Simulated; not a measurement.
# States layer by layer in Al(331)

The density of states of Al(331), projected onto the atoms of each layer (PBE, 22 × 10 k-points in the plane). Symbols along the top name the layers, the dashed line is the Fermi level. The brightest or darkest 1 % of values share one colour.

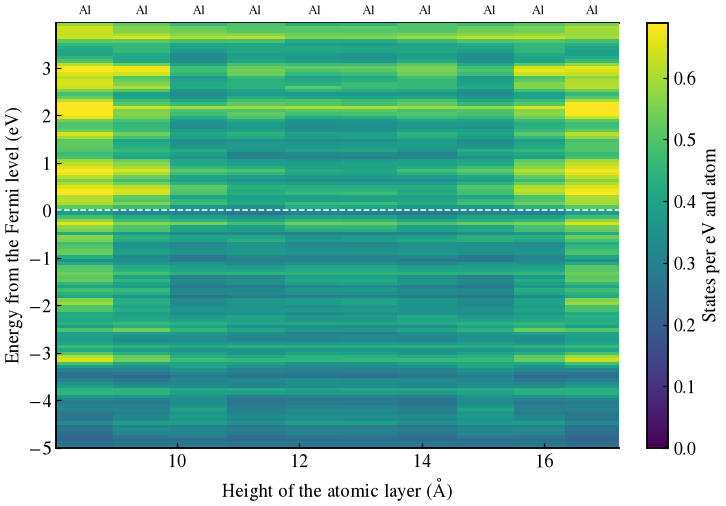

Within 1 eV of the Fermi level the lowest layer holds 0.57 states per eV and atom, the topmost 0.55 and the middle one 0.39. Near the lower face the layers keep the bulk's spacing, near the upper one they are relaxed.

Values given without a source come from calculations.

The run (SCF and DOS, PBE, Al, 10 atoms, k-mesh 22×10×1, cutoff 420 eV) took 80 s on 2 threads of Intel Xeon 6975P-C (Granite Rapids), shared host.
